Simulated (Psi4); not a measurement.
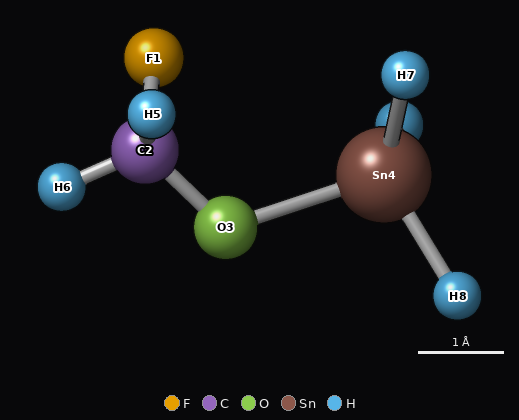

The structure (ball-and-stick view, seen at a tilt; atoms are numbered from 1 in the order of the input). Sticks mark near contacts. Bond lengths as drawn: C–F 1.40 Å, C–H 1.10 Å, C–O 1.35 Å, H–Sn 1.70 Å and O–Sn 1.99 Å.

## CH₅FOSn: single-point calculation

CH₅FOSn, computed with BP86/def2-SVP, RKS, core potentials def2 (Psi4 1.11).

The geometry comes from this level: PBE0-D4/def2-TZVP.

Input (job.py)
```python
import psi4

psi4.set_memory(1600000000)
psi4.set_num_threads(1)
psi4.set_output_file('psi4.out', False)

mol = psi4.geometry("""
0 1
F     -0.596800     1.754200     0.031500
C     -1.291500     0.566100     0.277800
O     -0.736000    -0.463400    -0.405000
Sn     1.239300    -0.701500    -0.319700
H     -1.258800     0.434000     1.369300
H     -2.319100     0.724600    -0.066100
H      1.690100    -0.390300     1.294800
H      1.407800    -2.333100    -0.765300
H      1.953500     0.363100    -1.434400
units angstrom
symmetry c1
""")

psi4.set_options({
    'basis': 'def2-SVP',
    'puream': True,
    'scf_type': 'direct',
    'dft_radial_points': 99,
    'dft_spherical_points': 590,
    'ints_tolerance': 1e-12,
    'maxiter': 60,
})

energy_value, wavefunction = psi4.energy('BP86', return_wfn=True)
print('E =', round(energy_value, 9))
```

Machine: 1 thread of Intel Xeon @ 2.60GHz (Ice Lake), 24 GiB of memory available, shared host.

Launched with:
```bash
python job.py
```

The program's output
```
Psi4 1.11 release

   => Loading Basis Set <=

    Name: DEF2-SVP
    Role: ORBITAL
    Keyword: BASIS

    !!!  WARNING: ECP capability is in beta. Please check occupations closely.  !!!

         ---------------------------------------------------------
                                   SCF
                              RKS Reference
                        1 Threads,   1525 MiB Core
         ---------------------------------------------------------

  ==> Geometry <==

    Molecular point group: c1
    Full point group: C1

    Geometry (in Angstrom), charge = 0, multiplicity = 1:

       Center              X                  Y                   Z               Mass
    ------------   -----------------  -----------------  -----------------  -----------------
         F           -1.245135446146     2.060213616522     0.266922058030    18.998403162730
         C           -1.939835446146     0.872113616522     0.513222058030    12.000000000000
         O           -1.384335446146    -0.157386383478    -0.169577941970    15.994914619570
         SN           0.590964553854    -0.395486383478    -0.084277941970   119.902201630000
         H           -1.907135446146     0.740013616522     1.604722058030     1.007825032230
         H           -2.967435446146     1.030613616522     0.169322058030     1.007825032230
         H            1.041764553854    -0.084286383478     1.530222058030     1.007825032230
         H            0.759464553854    -2.027086383478    -0.529877941970     1.007825032230
         H            1.305164553854     0.669113616522    -1.198977941970     1.007825032230

  Running in c1 symmetry.

  Rotational constants: A =      0.37165  B =      0.06657  C =      0.05958 [cm^-1]
  Rotational constants: A =  11141.87528  B =   1995.83000  C =   1786.29513 [MHz]
  Nuclear repulsion =  215.208411609404635

  Charge       = 0
  Multiplicity = 1
  Electrons    = 50
  Nalpha       = 25
  Nbeta        = 25

  ==> Algorithm <==

  SCF Algorithm Type is DIRECT.
  DIIS enabled.
  MOM disabled.
  Fractional occupation disabled.
  Guess Type is SAD.
  Energy threshold   = 1.00e-06
  Density threshold  = 1.00e-06
  Integral threshold = 1.00e-12

  ==> Primary Basis <==

  Basis Set: DEF2-SVP
    Blend: DEF2-SVP
    Number of shells: 43
    Number of basis functions: 93
    Number of Cartesian functions: 98
    Spherical Harmonics?: true
    Max angular momentum: 2

  Core potential: DEF2-SVP
    Number of shells: 4
    Number of ECP primitives: 18
    Number of ECP core electrons: 28
    Max angular momentum: 3

  ==> DFT Potential <==

   => LibXC <=

    Version 7.1.2

   => Composite Functional: BP86 <=

    BP86 GGA Exchange-Correlation Functional

    Deriv               =              1
    GGA                 =           TRUE
    Meta                =          FALSE

    Exchange Hybrid     =          FALSE
    MP2 Hybrid          =          FALSE

   => Exchange Functionals <=

    1.0000     XC_GGA_X_B88

   => Correlation Functionals <=

    1.0000     XC_GGA_C_P86

   => LibXC Density Thresholds  <==

    XC_GGA_C_P86:  1.00E-15
    XC_GGA_X_B88:  1.00E-15

   => Molecular Quadrature <=

    Radial Scheme          =       TREUTLER
    Pruning Scheme         =           NONE
    Nuclear Scheme         =       TREUTLER

    Blocking Scheme        =         OCTREE
    BS radius alpha        =              1
    Pruning alpha          =              1
    Radial Points          =             99
    Spherical Points       =            590
    Total Points           =         498781
    Total Blocks           =           3535
    Max Points             =            256
    Max Functions          =             92
    Weights Tolerance      =       1.00E-15

   => Loading Basis Set <=

    Name: (DEF2-SVP AUX)
    Role: JKFIT
    Keyword: DF_BASIS_SCF

  Starting with a DF guess...

  ==> Integral Setup <==

  DFHelper Memory: AOs need 0.038 GiB; user supplied 0.110 GiB.
  SCF_SUBTYPE=INCORE selected. In-core MEM_DF algorithm will be used.
  Using in-core AOs.

  ==> MemDFJK: Density-Fitted J/K Matrices <==

    J tasked:                   Yes
    K tasked:                    No
    wK tasked:                   No
    Memory [MiB]:               112
    Algorithm:                 Core
    Schwarz Cutoff:           1E-12
    Mask sparsity (%):       1.6649
    Fitting Condition:        1E-10

   => Auxiliary Basis Set <=

  Basis Set: (DEF2-SVP AUX)
    Blend: DEF2-UNIVERSAL-JKFIT
    Number of shells: 151
    Number of basis functions: 537
    Number of Cartesian functions: 684
    Spherical Harmonics?: true
    Max angular momentum: 5

  Cached 100.0% of DFT collocation blocks in 1.008 [GiB].

  Minimum eigenvalue in the overlap matrix is 9.8273520331E-03.
  Reciprocal condition number of the overlap matrix is 2.0284421983E-03.
    Using symmetric orthogonalization.

  ==> Pre-Iterations <==

  SCF Guess: Superposition of Atomic Densities via on-the-fly atomic UHF (no occupation information).

   -------------------------
    Irrep   Nso     Nmo
   -------------------------
     A         93      93
   -------------------------
    Total      93      93
   -------------------------

  ==> Iterations <==

                           Total Energy        Delta E     RMS |[F,P]|

   @DF-RKS iter SAD:  -428.95991810928786   -4.28960e+02   0.00000e+00
   @DF-RKS iter   1:  -430.15448122684467   -1.19456e+00   7.87759e-03 DIIS/ADIIS
   @DF-RKS iter   2:  -428.78828044256653    1.36620e+00   1.96804e-02 DIIS/ADIIS
   @DF-RKS iter   3:  -430.37284585849989   -1.58457e+00   2.60678e-03 DIIS/ADIIS
   @DF-RKS iter   4:  -430.39405215715641   -2.12063e-02   1.39245e-03 DIIS/ADIIS
   @DF-RKS iter   5:  -430.39974039117851   -5.68823e-03   4.25484e-04 DIIS/ADIIS
   @DF-RKS iter   6:  -430.40032751856307   -5.87127e-04   1.16241e-04 DIIS/ADIIS
   @DF-RKS iter   7:  -430.40037993485225   -5.24163e-05   3.31542e-05 DIIS
   @DF-RKS iter   8:  -430.40038343057665   -3.49572e-06   9.28603e-06 DIIS
   @DF-RKS iter   9:  -430.40038377120806   -3.40631e-07   1.16675e-06 DIIS
   @DF-RKS iter  10:  -430.40038377782730   -6.61925e-09   1.66670e-07 DIIS

  DF guess converged.

  ==> DirectJK: Integral-Direct J/K Matrices <==

    J tasked:                  Yes
    K tasked:                   No
    wK tasked:                  No
    Integrals threads:           1
    Screening Type:           CSAM
    Screening Cutoff:        1E-12
    Incremental Fock:           No

   @RKS iter  11:  -430.40026703259900   -4.30400e+02   2.33754e-06 DIIS
   @RKS iter  12:  -430.40026705349754   -2.08985e-08   2.14620e-07 DIIS
  Energy and wave function converged.

  ==> Post-Iterations <==

   Electrons on quadrature grid:
      Ntotal   =   49.9999978206 ; deviation = -2.179e-06

    Orbital Energies [Eh]
    ---------------------

    Doubly Occupied:

       1A    -24.263559     2A    -18.776210     3A    -10.020441
       4A     -4.917148     5A     -3.299448     6A     -3.296035
       7A     -3.295448     8A     -1.070911     9A     -0.977322
      10A     -0.961712    11A     -0.960875    12A     -0.957724
      13A     -0.957572    14A     -0.894529    15A     -0.591693
      16A     -0.496272    17A     -0.446225    18A     -0.444175
      19A     -0.414343    20A     -0.323009    21A     -0.316706
      22A     -0.306715    23A     -0.300707    24A     -0.267162
      25A     -0.233102

    Virtual:

      26A     -0.038416    27A     -0.020865    28A      0.022117
      29A      0.028091    30A      0.072681    31A      0.108798
      32A      0.111557    33A      0.148827    34A      0.182289
      35A      0.186063    36A      0.211129    37A      0.245210
      38A      0.293120    39A      0.302551    40A      0.403305
      41A      0.410976    42A      0.438105    43A      0.462160
      44A      0.472726    45A      0.546140    46A      0.577254
      47A      0.589055    48A      0.606393    49A      0.668853
      50A      0.677121    51A      0.750578    52A      0.932147
      53A      0.963758    54A      1.069707    55A      1.113375
      56A      1.174507    57A      1.290226    58A      1.293561
      59A      1.311191    60A      1.335942    61A      1.417357
      62A      1.463677    63A      1.485151    64A      1.548352
      65A      1.564921    66A      1.580613    67A      1.638496
      68A      1.678523    69A      1.697856    70A      1.759755
      71A      1.774871    72A      1.834607    73A      1.873662
      74A      1.885661    75A      1.950178    76A      2.040540
      77A      2.203047    78A      2.546921    79A      2.578374
      80A      2.676231    81A      2.761657    82A      2.801823
      83A      2.928194    84A      3.018496    85A      3.065049
      86A      3.201206    87A      3.246547    88A      3.361491
      89A      3.653329    90A     14.772528    91A     14.837118
      92A     15.154835    93A     51.948499

    Final Occupation by Irrep:
              A
    DOCC [    25 ]
    NA   [    25 ]
    NB   [    25 ]

  @RKS Final Energy:  -430.40026705349754

   => Energetics <=

    Nuclear Repulsion Energy =            215.2084116094046351
    One-Electron Energy =               -1102.0950059150541165
    Two-Electron Energy =                 500.9890506946067035
    DFT Exchange-Correlation Energy =     -44.5027234424547515
    Empirical Dispersion Energy =           0.0000000000000000
    VV10 Nonlocal Energy =                  0.0000000000000000
    Total Energy =                       -430.4002670534975437

Computation Completed

Properties will be evaluated at   0.000000,   0.000000,   0.000000 [a0]

Properties computed using the SCF density matrix

 Multipole Moments:

 ------------------------------------------------------------------------------------
     Multipole            Electronic (a.u.)      Nuclear  (a.u.)        Total (a.u.)
 ------------------------------------------------------------------------------------

 L = 1.  Multiply by 2.5417464519 to convert [e a0] to [Debye]
 Dipole X            :         43.2513273          -42.8719753            0.3793520
 Dipole Y            :        -27.0828079           26.7267383           -0.3560696
 Dipole Z            :         -7.0129590            7.2684591            0.2555001
 Magnitude           :                                                    0.5796324

 ------------------------------------------------------------------------------------

	total time  =         15 seconds =       0.25 minutes
```

Standard output
```
E = -430.400267053
```

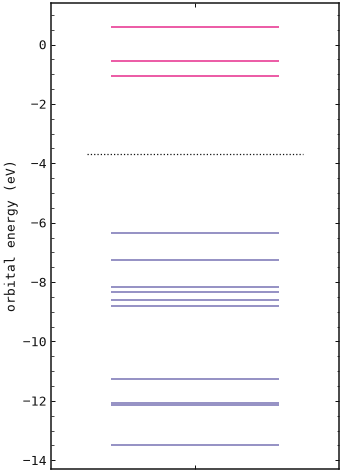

Orbital energies near the frontier; the dotted line parts filled from empty levels, and levels within 0.02 eV of each other stand side by side. Highest filled −6.34 eV, lowest empty −1.05 eV, 5.29 eV apart.

Results in brief

| quantity | value |
| --- | --- |
| outcome | converged |
| total energy | −430.400267 hartree |
| basis functions | 93 |
| HOMO | −6.34 eV |
| LUMO | −1.05 eV |
| dipole moment | 1.47 D |
| wall time | 17 s |
| peak memory | 1.3 GiB |
